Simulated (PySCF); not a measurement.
# Geometry relaxation, with input and output: Si2NH8O (charge +1)

The run: geometry relaxation of Si2NH8O, charge +1, SMILES [NH3+][SiH2]O[SiH3]. Method and program: PBE0-D3(BJ)/def2-SVPD geometry optimisation, gas phase (PySCF 2.14.0).

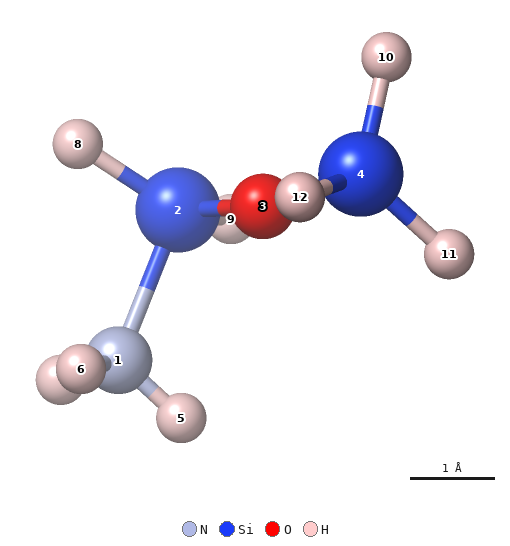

Figure 1. The input geometry (ball-and-stick view, seen at a tilt; atoms are numbered from 1 in the order of the input).

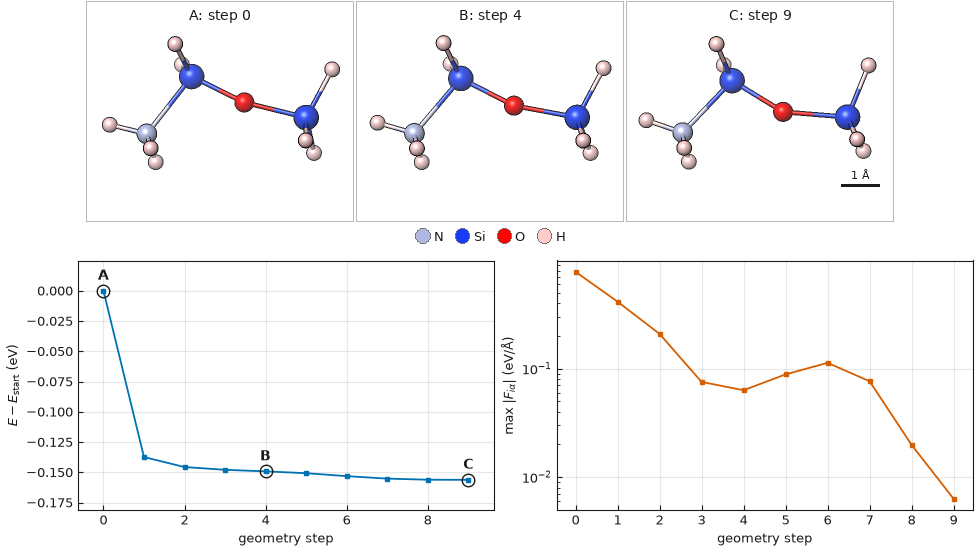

Figure 2. Frames of the relaxation (ball-and-stick view, seen at a tilt) above the curves, on which the letters mark them (steps are counted from 0).

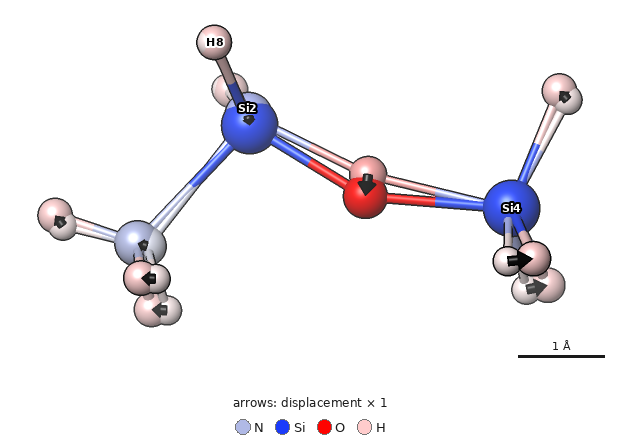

Figure 3. Start (faint) and end (solid) with the displacements as black arrows, at true length (ball-and-stick view, seen at a tilt). The two geometries are laid on each other by the best rigid fit. The atom that moves furthest after the best rigid fit is H12 (0.30 Å). Largest moves by element: H 0.30 Å, O 0.26 Å, N 0.12 Å, Si 0.11 Å. Among the contacts that change: Si2–O3 1.574 → 1.610 Å, N1–Si2 1.941 → 1.909 Å, Si2–H8 1.449 → 1.479 Å, Si4–H11 1.457 → 1.483 Å. Among the angles that change: Si2–O3–Si4 167.4° → 152.7°, H8–Si2–H9 122.3° → 116.1°, O3–Si4–H12 101.3° → 105.7°. After 9 geometry steps the energy has fallen by 0.156 eV. Largest force component: 0.78 eV/Å at the start, 0.0063 eV/Å at the end. (Atoms are counted from 1 in the order of the input.)

These pictures come from the run below.

### Input file
```
{"job": {"xc": "PBE0", "basis": "def2-SVPD", "d3": "d3bj", "grid": 2, "kind": "geom"}, "charge": 1, "multiplicity": 1}
N     -1.968018     0.073373    -0.060641
Si    -0.413244     0.129160     1.099803
O      0.737760    -0.031709     0.037690
Si     2.201994    -0.171817    -0.810741
H     -1.921795     0.818212    -0.757332
H     -2.004304    -0.811754    -0.567978
H     -2.844407     0.177294     0.450553
H     -0.637951    -1.054016     1.904686
H     -0.530879     1.467208     1.642486
H      3.208538    -0.223397     0.236767
H      2.187208     1.036197    -1.625306
H      1.985097    -1.408751    -1.549986
```

The first line tells a small driver script what to run in PySCF; the rest is the geometry in Å.

Run as:
```bash
OMP_NUM_THREADS=1 python <driver script> task.json out
```

### Output
```
step   0  E = -712.95646338  max force = 0.015244
step   1  E = -712.96151271  max force = 0.008087
step   2  E = -712.96181616  max force = 0.004074
step   3  E = -712.96189942  max force = 0.001468
step   4  E = -712.96194769  max force = 0.001231
step   5  E = -712.96200239  max force = 0.001723
step   6  E = -712.96209185  max force = 0.002203
step   7  E = -712.96216694  max force = 0.001490
step   8  E = -712.96220122  max force = 0.000386
step   9  E = -712.96220417  max force = 0.000122
optimisation converged
```

### Trajectory as extended XYZ (Å, eV, eV/Å), 10 frames, from step=0 to step=9
```
12
Properties=species:S:1:pos:R:3:forces:R:3 step=0 energy=-19400.53354
N    -1.9680    0.0734   -0.0606    0.3507   0.0273   0.3737
Si   -0.4132    0.1292    1.0998   -0.7839  -0.0004  -0.3376
O     0.7378   -0.0317    0.0377    0.4608  -0.0779  -0.4784
Si    2.2020   -0.1718   -0.8107   -0.6279   0.0484   0.2354
H    -1.9218    0.8182   -0.7573   -0.0338   0.1021  -0.0923
H    -2.0043   -0.8117   -0.5680   -0.0479  -0.1165  -0.0708
H    -2.8444    0.1773    0.4506   -0.2117   0.0103   0.0102
H    -0.6380   -1.0540    1.9047   -0.1815  -0.3438   0.5384
H    -0.5309    1.4672    1.6425   -0.1477   0.4614   0.4489
H     3.2085   -0.2234    0.2368    0.6239  -0.0426   0.2115
H     2.1872    1.0362   -1.6253    0.3285   0.3657  -0.4284
H     1.9851   -1.4087   -1.5500    0.2705  -0.4340  -0.4107
12
Properties=species:S:1:pos:R:3:forces:R:3 step=1 energy=-19400.67094
N    -1.9836    0.1108    0.0308   -0.1178  -0.0225  -0.2344
Si   -0.4040    0.1460    1.0834   -0.0082   0.0495   0.4158
O     0.7513   -0.0233   -0.0126    0.1240  -0.0283  -0.1846
Si    2.2418   -0.1624   -0.8555   -0.0496   0.0065   0.0344
H    -1.9774    0.8637   -0.6661   -0.0204  -0.0275   0.0014
H    -2.0597   -0.7706   -0.4888   -0.0179   0.0299  -0.0068
H    -2.8488    0.2130    0.5722    0.0545   0.0022   0.0435
H    -0.6442   -0.9931    1.9961    0.0676  -0.0615  -0.0761
H    -0.5319    1.4661    1.7391    0.0776   0.0379  -0.0863
H     3.3253   -0.2217    0.1564   -0.0435   0.0044   0.0281
H     2.3443    1.0406   -1.7204   -0.0345  -0.0112   0.0332
H     2.1469   -1.4116   -1.6532   -0.0317   0.0206   0.0318
12
Properties=species:S:1:pos:R:3:forces:R:3 step=2 energy=-19400.67920
N    -1.9856    0.1104    0.0234   -0.0263  -0.0067  -0.0670
Si   -0.3988    0.1462    1.0857   -0.0091   0.0262   0.2095
O     0.7488   -0.0248   -0.0185    0.0120  -0.0197  -0.1229
Si    2.2379   -0.1625   -0.8523   -0.0265   0.0083   0.0474
H    -1.9846    0.8624   -0.6739    0.0009  -0.0015   0.0107
H    -2.0675   -0.7698   -0.4963    0.0018   0.0047   0.0095
H    -2.8440    0.2140    0.5744    0.0101   0.0012   0.0158
H    -0.6200   -1.0027    1.9901    0.0076  -0.0311  -0.0477
H    -0.5040    1.4729    1.7307    0.0119   0.0197  -0.0535
H     3.3058   -0.2202    0.1751    0.0040  -0.0006   0.0011
H     2.3342    1.0433   -1.7112    0.0073   0.0008  -0.0012
H     2.1380   -1.4118   -1.6459    0.0063  -0.0013  -0.0018
12
Properties=species:S:1:pos:R:3:forces:R:3 step=3 energy=-19400.68146
N    -1.9894    0.1113    0.0244    0.0061   0.0019   0.0129
Si   -0.3967    0.1462    1.0852    0.0013   0.0089   0.0590
O     0.7430   -0.0269   -0.0288   -0.0370  -0.0129  -0.0755
Si    2.2371   -0.1630   -0.8496    0.0074   0.0058   0.0307
H    -1.9917    0.8635   -0.6721    0.0038   0.0051   0.0047
H    -2.0754   -0.7690   -0.4938    0.0041  -0.0037   0.0053
H    -2.8424    0.2161    0.5832   -0.0058  -0.0004  -0.0038
H    -0.6122   -1.0108    1.9797   -0.0048  -0.0075  -0.0110
H    -0.4927    1.4789    1.7177   -0.0045   0.0058  -0.0130
H     3.2955   -0.2199    0.1878    0.0097  -0.0012  -0.0040
H     2.3399    1.0428   -1.7075    0.0108   0.0034  -0.0024
H     2.1453   -1.4118   -1.6447    0.0087  -0.0051  -0.0029
12
Properties=species:S:1:pos:R:3:forces:R:3 step=4 energy=-19400.68278
N    -1.9958    0.1130    0.0288    0.0202   0.0049   0.0429
Si   -0.3953    0.1458    1.0802    0.0143  -0.0024  -0.0332
O     0.7352   -0.0299   -0.0450   -0.0633  -0.0067  -0.0415
Si    2.2390   -0.1639   -0.8472    0.0308   0.0026   0.0111
H    -2.0017    0.8657   -0.6668    0.0027   0.0040  -0.0028
H    -2.0863   -0.7677   -0.4878    0.0030  -0.0045  -0.0022
H    -2.8440    0.2189    0.5947   -0.0093  -0.0011  -0.0106
H    -0.6066   -1.0168    1.9681   -0.0055   0.0102   0.0165
H    -0.4837    1.4831    1.7035   -0.0075  -0.0056   0.0173
H     3.2863   -0.2201    0.2019    0.0047  -0.0008  -0.0020
H     2.3529    1.0416   -1.7044    0.0060   0.0035   0.0025
H     2.1603   -1.4123   -1.6446    0.0039  -0.0041   0.0019
12
Properties=species:S:1:pos:R:3:forces:R:3 step=5 energy=-19400.68426
N    -2.0052    0.1154    0.0359    0.0245   0.0047   0.0463
Si   -0.3933    0.1450    1.0694    0.0253  -0.0105  -0.0886
O     0.7226   -0.0345   -0.0721   -0.0741   0.0000  -0.0155
Si    2.2426   -0.1654   -0.8446    0.0437  -0.0006  -0.0052
H    -2.0164    0.8686   -0.6592    0.0006   0.0007  -0.0085
H    -2.1018   -0.7653   -0.4793    0.0008  -0.0026  -0.0086
H    -2.8474    0.2227    0.6104   -0.0079  -0.0013  -0.0108
H    -0.5977   -1.0211    1.9540   -0.0032   0.0232   0.0365
H    -0.4712    1.4857    1.6867   -0.0066  -0.0141   0.0393
H     3.2711   -0.2203    0.2235   -0.0018  -0.0003   0.0012
H     2.3733    1.0403   -1.6993    0.0001   0.0026   0.0072
H     2.1836   -1.4136   -1.6441   -0.0013  -0.0019   0.0066
12
Properties=species:S:1:pos:R:3:forces:R:3 step=6 energy=-19400.68670
N    -2.0205    0.1196    0.0478    0.0191   0.0018   0.0287
Si   -0.3888    0.1434    1.0462    0.0266  -0.0167  -0.1133
O     0.6978   -0.0427   -0.1255   -0.0627   0.0080   0.0098
Si    2.2481   -0.1681   -0.8400    0.0466  -0.0045  -0.0227
H    -2.0419    0.8729   -0.6470   -0.0020  -0.0034  -0.0114
H    -2.1281   -0.7610   -0.4657   -0.0017   0.0010  -0.0125
H    -2.8526    0.2288    0.6366   -0.0025  -0.0010  -0.0063
H    -0.5785   -1.0241    1.9324    0.0007   0.0323   0.0494
H    -0.4468    1.4863    1.6607   -0.0034  -0.0198   0.0530
H     3.2375   -0.2203    0.2653   -0.0089   0.0000   0.0048
H     2.4093    1.0389   -1.6879   -0.0057   0.0014   0.0104
H     2.2247   -1.4163   -1.6413   -0.0061   0.0008   0.0099
12
Properties=species:S:1:pos:R:3:forces:R:3 step=7 energy=-19400.68874
N    -2.0317    0.1226    0.0558    0.0053  -0.0014   0.0025
Si   -0.3841    0.1418    1.0232    0.0159  -0.0143  -0.0766
O     0.6748   -0.0493   -0.1747   -0.0326   0.0098   0.0165
Si    2.2514   -0.1700   -0.8359    0.0296  -0.0054  -0.0251
H    -2.0619    0.8756   -0.6392   -0.0019  -0.0043  -0.0072
H    -2.1482   -0.7575   -0.4571   -0.0018   0.0031  -0.0087
H    -2.8555    0.2329    0.6560    0.0030  -0.0003  -0.0004
H    -0.5591   -1.0217    1.9181    0.0029   0.0258   0.0374
H    -0.4246    1.4831    1.6433   -0.0002  -0.0154   0.0394
H     3.2017   -0.2202    0.3038   -0.0089  -0.0001   0.0054
H     2.4388    1.0388   -1.6752   -0.0057   0.0006   0.0087
H     2.2587   -1.4185   -1.6366   -0.0054   0.0019   0.0082
12
Properties=species:S:1:pos:R:3:forces:R:3 step=8 energy=-19400.68968
N    -2.0354    0.1231    0.0568   -0.0050  -0.0029  -0.0112
Si   -0.3821    0.1410    1.0114    0.0069  -0.0060  -0.0198
O     0.6633   -0.0517   -0.1984   -0.0047   0.0069   0.0072
Si    2.2523   -0.1707   -0.8341    0.0057  -0.0028  -0.0080
H    -2.0692    0.8758   -0.6386   -0.0001  -0.0020  -0.0007
H    -2.1550   -0.7563   -0.4566   -0.0004   0.0022  -0.0018
H    -2.8561    0.2335    0.6611    0.0036   0.0000   0.0023
H    -0.5488   -1.0159    1.9168    0.0018   0.0089   0.0122
H    -0.4148    1.4787    1.6407    0.0005  -0.0049   0.0115
H     3.1812   -0.2202    0.3233   -0.0034  -0.0006   0.0023
H     2.4516    1.0399   -1.6676   -0.0025  -0.0002   0.0035
H     2.2731   -1.4197   -1.6332   -0.0024   0.0014   0.0027
12
Properties=species:S:1:pos:R:3:forces:R:3 step=9 energy=-19400.68975
N    -2.0343    0.1222    0.0544   -0.0032  -0.0023  -0.0063
Si   -0.3827    0.1413    1.0119    0.0030  -0.0023  -0.0007
O     0.6638   -0.0505   -0.1968    0.0011   0.0051   0.0005
Si    2.2524   -0.1704   -0.8339   -0.0008  -0.0017   0.0024
H    -2.0675    0.8748   -0.6412    0.0003  -0.0003   0.0006
H    -2.1527   -0.7571   -0.4596    0.0001   0.0005   0.0001
H    -2.8559    0.2321    0.6575    0.0012  -0.0001   0.0010
H    -0.5492   -1.0132    1.9204    0.0003   0.0013   0.0016
H    -0.4169    1.4774    1.6445   -0.0003  -0.0002   0.0001
H     3.1810   -0.2206    0.3236   -0.0004  -0.0007   0.0004
H     2.4510    1.0408   -1.6667   -0.0005  -0.0001   0.0007
H     2.2713   -1.4194   -1.6326   -0.0008   0.0007  -0.0003
```

### Summary

```tsv
quantity	value
outcome	converged
total energy	−712.962204 hartree
point group	C1
hardware	1 CPU thread, shared host
wall time	94 s
peak memory	0.62 GiB
```

Hardware used: one thread of Arm Neoverse V2. The machine was shared with other jobs.
